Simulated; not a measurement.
**Cd2SeO (ordered alloy on zincblende lattice): Wannier runs under varied settings**

Aim: run 2 Wannier inputs for Cd2SeO (ordered alloy on zincblende lattice) as typed, and read from each log whether it ends well.

Method: plane waves, PAW; the settings change from run to run, as each input shows.

## Step 1: The structure to begin with

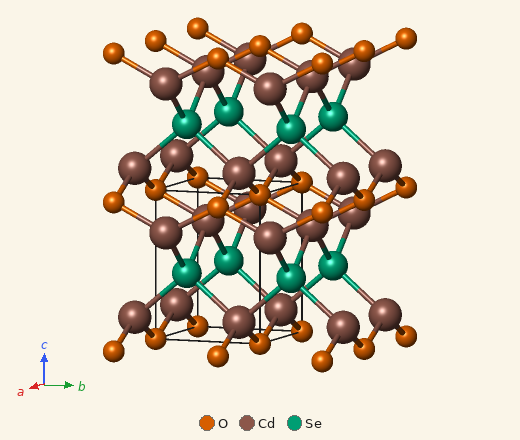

The starting structure, seen slightly off an axis (oxygen orange, cadmium brown, selenium teal). 2×2×2 cells are drawn. Atoms on the faces are drawn again on the opposite ones.

As a file:

```xyz
4
Lattice="4.0169 0.0000 0.0000 0.0000 4.0169 0.0000 0.0000 0.0000 5.3611" Properties=species:S:1:pos:R:3 pbc="T T T"
O     0.0000    0.0000    0.0000
Cd    0.0000    2.0085    4.3563
Se    2.0085    2.0085    2.6805
Cd    2.0085    0.0000    1.0048
```

The cell was relaxed beforehand with r2SCAN; those runs aren't shown.

## Step 2: Run 1

File input.yaml:

```yaml
crystal:
  lattice:
    - [4.016940725, 0.0, 0.0]
    - [0.0, 4.016940725, 0.0]
    - [0.0, 0.0, 5.361094123]
  atoms:
    - { symbol: O, position: [0.0, 0.0, 0.0] }
    - { symbol: Cd, position: [0.0, 0.5, 0.8125683485] }
    - { symbol: Se, position: [0.5, 0.5, 0.5] }
    - { symbol: Cd, position: [0.5, 0.0, 0.1874316515] }
kpoints:
  mp_grid: { grid: [6, 6, 4] }
  band_path:
    path:
      - [[0.0, 0.0, 0.0], [1.80490162933e-51, 0.5, 5.524942182497e-68], [0.5, 0.5, -1.2815591598e-33], [0.0, 0.0, 0.0], [-2.695828809446e-51, 0.0, 0.5], [-5.714494437204e-50, 0.5, 0.5], [0.5, 0.5, 0.5], [-2.695828809446e-51, 0.0, 0.5]]
      - [[1.80490162933e-51, 0.5, 5.524942182497e-68], [-5.714494437204e-50, 0.5, 0.5]]
      - [[0.5, 0.5, -1.2815591598e-33], [0.5, 0.5, 0.5]]
    npoints: 10
hamiltonian:
  xc: pbe
scf:
  occupations: { method: fermi_dirac, width: 0.02 }
  n_extra_bands: 6
output:
  forces: false
  stress: false
  eigenvalues: true
  wannier:
    kmesh: [4, 4, 4]
    projections: [{ species: O, l: p, shell: 2 }, { species: Se, l: p, shell: 4 }]
    minimise: true
    write_hr: true
    conv_tol: 1.0e-08
    max_iter: 1000
    disentanglement: { window: [7.96, 8.51] }
  write_density: true
  write_potential: true
  elf: true
  volumetric_format: npy
```

The run is started by

```bash
$ dft run input.yaml --threads 4 --pin off --max-ram 3686MiB --backend cpu --events-out ev --progress --plain --runs-dir out
```

What it wrote:

```text
Warning: RAYON_NUM_THREADS=4 ignored (pool sized by the plan → 4); use --threads N
scf.n_extra_bands = 6 over 31 filled bands (N_el = 62.0): the run solves 37 bands
Engine: dft, aarch64-unknown-linux-gnu
Pseudopotentials: kind: paw
Pseudopotential: O, paw, valence charge 6, recommended cutoff 420 eV (normal), O.paw
Pseudopotential: Cd, paw, valence charge 20, recommended cutoff 420 eV (normal), Cd.paw
Pseudopotential: Se, paw, valence charge 16, recommended cutoff 420 eV (normal), Se.paw
Functional definition: PBE
  parameter kappa = 0.804
  parameter beta = 0.06672455060314922
  exchange = pbe_x(kappa = kappa, mu = beta*pi^2/3)
  correlation = pbe_c(beta = beta)
Crystal: 4 atoms, lattice volume = 86.506 Å³
Basis set: ecut = 420 eV, 1681 PW (Γ)
Bands: 37, of which v1, the nominal top of the filled ones, is band 31 counted from 1 (30 counted from 0)
Symmetry: 8 space group operations
Space group: P-4m2 (ITA 115), of the structure as read, at distance tolerance 4.4e-5 Å
k-points: 30 of 144 (time reversal used)
Non-local potential: O, projectors of the file, l = 0: 2, l = 1: 2, l = 2: 1
Non-local potential: Cd, projectors of the file, l = 0: 3, l = 1: 2, l = 2: 2, l = 3: 1
Non-local potential: Se, projectors of the file, l = 0: 2, l = 1: 2, l = 2: 3, l = 3: 1
PAW form: soft (Blöchl's): semilocal exchange-correlation on the pseudo side does not see the compensation charge
PAW one-centre angular grid: O, 110 points (default); XC on 64 Gauss nodes
PAW one-centre angular grid: Cd, 590 points (default); XC on 64 Gauss nodes
PAW one-centre angular grid: Se, 590 points (default); XC on 64 Gauss nodes
Initial density: superposition of atomic densities (neutral atoms: chi_scale 0, normalization atom), corrected by the library's trained network
Initial wavefunctions: pseudopotential atomic-orbital guess
Functional: x = pbe(κ = 0.804, μ = 0.2195149727645171), c = pbe(β = 0.06672455060314922)
SCF iter   1: F=—  HF=-22545.812265 eV  |F-HF|=—  |Δ(HF+E_count)|=         —  Δρ=1.28e-3  dr2=1.77e-3  ethr=1.77e-3  ⟨swp⟩=6.1  Hψ=4156  notcnv=0  defer=1
preconditioner: auto → Resta (q_TF=auto, 2.581 Å⁻¹)  ε∞=4.9  [insulator: Δε(μ)=0.740 eV  Ē_g=12.138 eV  σ=0.020 eV  W_gap=0.74  n_scr=28 (ndim 8)  ℏωp=24.0 eV  f_vac=0.138  D(μ)=0.57/eV (n_scr^D=0)  ε∞_Penn≈4.9]
SCF iter   2: F=—  HF=-22545.813467 eV  |F-HF|=—  |Δ(HF+E_count)|=   1.20e-3  Δρ=7.51e-4  dr2=7.23e-4  ethr=2.86e-6  ⟨swp⟩=2.0  Hψ=1963  notcnv=0  defer=28
SCF iter   3: F=—  HF=-22545.813568 eV  |F-HF|=—  |Δ(HF+E_count)|=   1.01e-4  Δρ=2.54e-4  dr2=7.29e-5  ethr=1.17e-6  ⟨swp⟩=2.0  Hψ=1676  notcnv=0  defer=28
SCF iter   4: F=—  HF=-22545.813574 eV  |F-HF|=—  |Δ(HF+E_count)|=   6.73e-6  Δρ=1.34e-4  dr2=2.07e-5  ethr=1.18e-7  ⟨swp⟩=2.0  Hψ=1749  notcnv=0  defer=28
SCF iter   5: F=—  HF=-22545.813587 eV  |F-HF|=—  |Δ(HF+E_count)|=   1.27e-5  Δρ=1.33e-4  dr2=1.59e-5  ethr=3.35e-8  ⟨swp⟩=2.0  Hψ=1662  notcnv=0  defer=28
SCF iter   6: F=—  HF=-22545.813588 eV  |F-HF|=—  |Δ(HF+E_count)|=   9.32e-7  Δρ=4.48e-5  dr2=1.86e-6  ethr=2.56e-8  ⟨swp⟩=2.0  Hψ=1590  notcnv=0  defer=28
SCF iter   7: F=—  HF=-22545.813588 eV  |F-HF|=—  |Δ(HF+E_count)|=   4.75e-7  Δρ=1.08e-5  dr2=1.25e-7  ethr=3.00e-9  ⟨swp⟩=2.0  Hψ=1589  notcnv=0  defer=28
SCF iter   8: F=-22545.813589 eV  HF=-22545.813589 eV  |F-HF|=1.48e-8  |Δ(HF+E_count)|=   1.58e-7  Δρ=4.48e-6  dr2=1.96e-8  ethr=1.61e-10  ⟨swp⟩=6.6  Hψ=2940  notcnv=0
SCF 1 converged in 8 iterations: F = -22545.813589 eV  dr2 = 1.96e-8
NSCF: frozen V_eff on 93 k-points
NSCF: frozen V_eff on 21 k-points
the Wannier pass solved 21 of the 64 points of its mesh, and has the states at the others by symmetry: states obtained by the crystal's operations at points that were solved too leave a residual of 6.15e-13 eV (read by the count's bands and the next), within 8.33e-6 eV
SCF converged after 8 iterations
Free energy (F): -22545.813589 eV
Harris-Foulkes:  -22545.813589 eV  (|F-HF|=1.48e-8)
Internal energy: -22545.812739 eV  (E = F + TS)
E sigma→0 (E₀):  -22545.813164 eV
Entropy (-TS):   -0.000850 eV (-0.212 meV/atom)
Fermi energy:    8.482948 eV
--- Per-component energies (eV) ---
  E_band       = -1322.680379
  E_kinetic    = 1302.251772
  E_local      = -9868.335505  (includes V_loc(G=0)·N_el)
  E_nonlocal   = -479.285714
  E_hartree    = 4627.801794
  E_xc         = -530.870808
  E_vxc        = -634.763559  (∫ρ·V_xc dr)
  E_paw        = -10236.640984  (= ΣΔE_a)
  E_vpaw       = -898.159071  (= ΣTr[D̂ρ^β])
  E_aug_tail   = 0.001791  (compensation charges beyond the density's cutoff)
  E_ewald      = -7360.735085
  E_smearing   = -0.000850  (= −TS)
  E_closure    = -0.000000  (closes the sum)
  Σ components = -22545.813589   (vs F -22545.813589, Δ=0.00e0)
--- Band table (eV; the first three rows and the last of 30) ---
  k-point 0: bands = ["-92.7945", "-92.7943", "-53.9397", "-53.9397", "-53.8952", "-53.8925", "-53.7865", "-53.7865", "-38.0210", "-38.0065", "-38.0065", "-37.9505", "-37.9472", "-8.5217", "-3.8559", "0.7075", "0.7075", "0.8461", "0.8613", "1.1565", "1.1712", "1.1712", "1.1915", "1.4341", "1.7757", "4.8950", "6.1638", "6.1638", "7.9751", "8.2099", "8.4606", "8.4606", "12.6878", "13.4245", "16.7720", "16.7720", "16.9404"]
  k-point 1: bands = ["-92.7945", "-92.7943", "-53.9397", "-53.9397", "-53.8952", "-53.8926", "-53.7865", "-53.7865", "-38.0210", "-38.0065", "-38.0065", "-37.9505", "-37.9472", "-8.5184", "-3.8307", "0.7448", "0.7448", "0.8238", "0.8839", "1.1085", "1.1085", "1.1428", "1.1989", "1.4263", "1.5998", "5.0494", "6.3227", "6.3227", "7.1162", "8.3299", "8.3299", "9.6658", "12.6638", "13.5623", "15.8457", "16.1137", "16.1137"]
  k-point 2: bands = ["-92.7945", "-92.7943", "-53.9397", "-53.9397", "-53.8951", "-53.8927", "-53.7865", "-53.7865", "-38.0210", "-38.0065", "-38.0065", "-37.9505", "-37.9472", "-8.5151", "-3.8048", "0.7917", "0.8000", "0.8000", "0.9113", "1.0288", "1.0288", "1.1292", "1.2070", "1.4180", "1.4449", "5.1950", "6.5068", "6.5068", "6.7791", "8.1724", "8.1724", "11.1143", "12.0743", "14.0067", "14.7083", "15.7128", "15.7128"]
  k-point 29: bands = ["-92.7944", "-92.7944", "-53.9416", "-53.9387", "-53.8938", "-53.8938", "-53.7888", "-53.7853", "-38.0208", "-38.0066", "-38.0066", "-37.9502", "-37.9473", "-8.3552", "-3.4686", "0.7846", "0.8756", "0.8756", "1.2336", "1.2336", "1.2511", "1.2511", "1.3578", "1.5918", "1.8857", "4.6389", "4.6389", "5.8883", "6.1458", "6.3830", "6.3830", "13.0056", "13.0056", "13.7059", "14.7244", "15.7695", "16.3915"]
Error: output.wannier: at mesh point 0 (counted from 0) output.wannier.disentanglement.window holds 4 states for 6 functions, beside 0 of inner shells that are left out. Raise the window's top, and output.wannier.disentanglement.top_band where it is typed. No Wannier file is written
```

Wall time 7.5 s (4 threads of Arm Neoverse V1, shared host); peak memory 0.47 GiB.

**Diagnosis.** It ended in an error. The outer window holds fewer states than functions. To mend it, widen it.

## Step 3: Run 2

input.yaml, as its differences from that of step 2:

```diff
@@ -34,6 +34,2 @@
     max_iter: 1000
-    disentanglement: { window: [7.96, 8.51] }
-  write_density: true
-  write_potential: true
-  elf: true
-  volumetric_format: npy
+    disentanglement: { window: [14.46, 0.46] }
```

The run is started by

```bash
$ dft run input.yaml --threads 4 --pin off --max-ram 3686MiB --backend cpu --events-out ev --progress --plain --runs-dir out
```

What it wrote:

```text
Error: invalid value for `output.wannier.disentanglement.window`: [14.46, 0.46] eV must be finite with min < max
```

Run time: 0.06 s. Hardware: 4 threads of Arm Neoverse V1, shared host; peak memory 0.08 GiB.

What is wrong: Refused before any calculation. The outer window runs backwards. Fix: put the lower energy first.

## Step 4: How the runs ended

| run | settings | ended | fault | time |
| --- | --- | --- | --- | --- |
| 1 | PBE, 6 functions, 4×4×4, window 7.96 to 8.51 eV | stopped by an error | the outer window holds fewer states than functions | 7.5 s |
| 2 | PBE, 6 functions, 4×4×4, window 14.46 to 0.46 eV | refused | the outer window runs backwards | 0.06 s |

In words: 1 stopped by an error, 1 refused. No run passed without a fault or warning, so no result is quoted.
